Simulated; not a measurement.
# CF2SSi (triplet): what the fields show

| atom | x (Å) | y (Å) | z (Å) |
| --- | --- | --- | --- |
| C | 0.0102 | 0.8800 | -1.6542 |
| F | -1.6140 | -0.8668 | 0.0949 |
| F | -2.0286 | -0.9761 | -2.4164 |
| S | 1.1355 | 1.9698 | -1.5111 |
| Si | -0.9001 | -0.5875 | -1.3304 |

Geometry: B3LYP-D3(BJ)/def2-SVP.

Theory: isolated molecule in a Gaussian basis; Kohn-Sham density functional theory, functional PBE0.

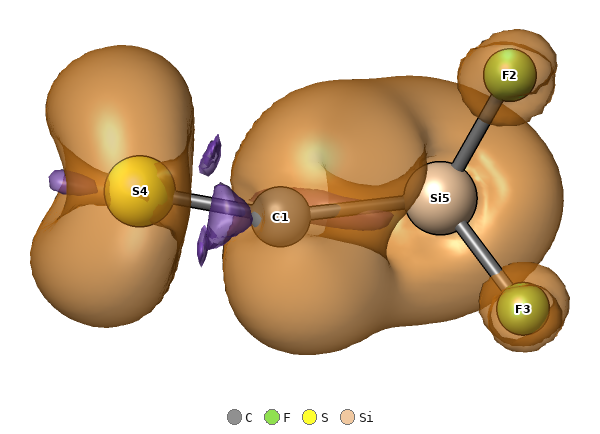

Figure 1. Isosurfaces of the spin density (α minus β) at +0.02 (orange) and −0.02 e/Å³ (purple), seen across its widest extent.

Where is the unpaired spin?

The unpaired spin (2 electrons) lies mostly on Si5 (about 0.7), S4 (about 0.6) and C1 (about 0.5), in electrons by Hirshfeld's partition.

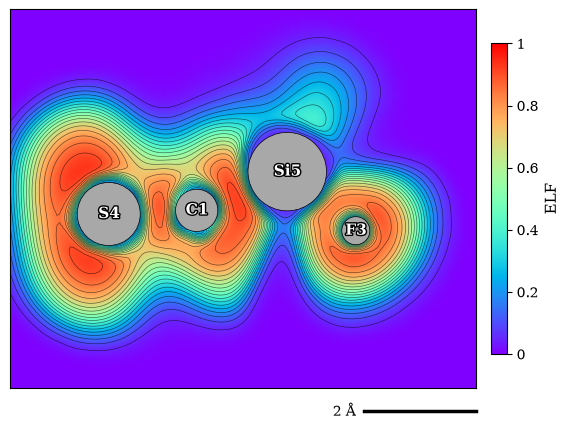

Figure 2. Electron localisation function on the plane of atoms C1, Si5 and F3. Grey discs cover the atomic cores.

What does the map show?

The plane passes through C, F, S and Si nuclei. C–S (1.57 Å): the ELF peaks at about 0.90 between the atoms (a covalent bond). Si–F (1.61 Å): the ELF peaks at about 0.85 in the valence shell of F, 0.6 Å from its nucleus, and is about 0.50 at the midpoint. C–Si (1.76 Å): the ELF peaks at about 0.90 between the atoms, as expected for a covalent bond. The ELF also peaks beside S4 and F3, away from the bonds: non-bonding electrons, paired or unpaired.

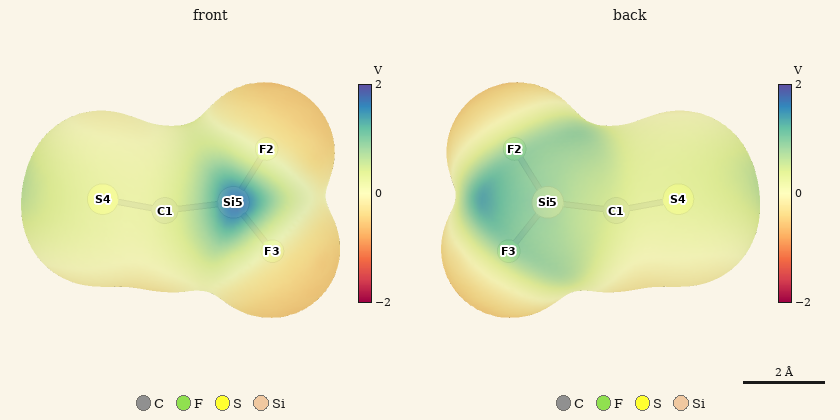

Figure 3. The molecular electrostatic potential painted on the density surface at 0.001 e/bohr³, seen from the front and from behind; the colour scale runs from red (negative) to blue (positive).

Where is the surface potential most negative and most positive?

The most negative region (about −0.5 V) lies over F2 and F3, the most positive (about +1.5 V) over Si5.

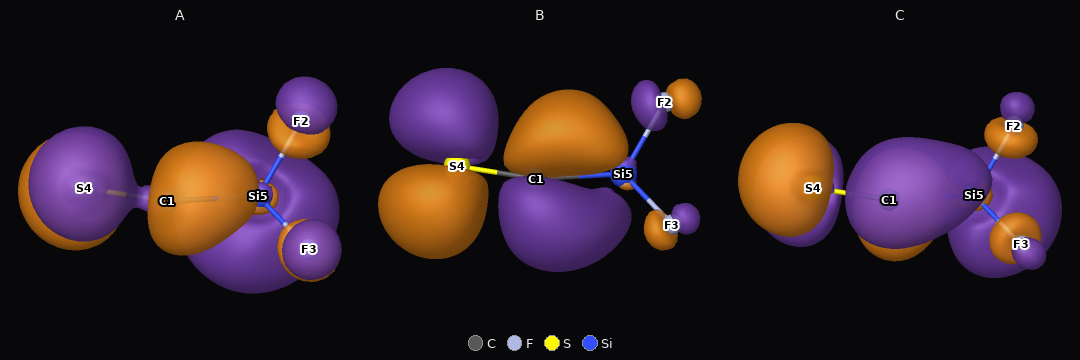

Figure 4. Three frontier orbitals at ±0.08 Å⁻³ᐟ² (orange and purple are the two phases), in no order.

Order the three orbitals by energy and name them. All are α orbitals.

A is the HOMO−1 (α) (−7.18 eV). Its weight (Hirshfeld) is mainly on Si5 (about 55 %), S4 (about 25 %) and C1 (about 15 %). B is the HOMO (α) (−6.13 eV). Its weight (Hirshfeld) is mainly on S4 (about 45 %), C1 (about 35 %) and Si5 (about 15 %); π-antibonding (π*) across S4–C1. C is the LUMO (α) (−3.24 eV). It lies mainly on Si5 (about 35 %), C1 (about 30 %) and S4 (about 30 %).

What is the gap between the highest occupied and lowest empty α orbitals?

2.89 eV between the orbital energies.

Timing: the run behind this (5 atoms in its input) took 25 s of wall time on one thread of Arm Neoverse V1. Launch command: `dft run input.yaml --threads 1 --pin off --max-ram 2610MiB --events-out events.jsonl --progress --plain --runs-dir runs`. The host was shared, so the time is rough. The program was a development build.
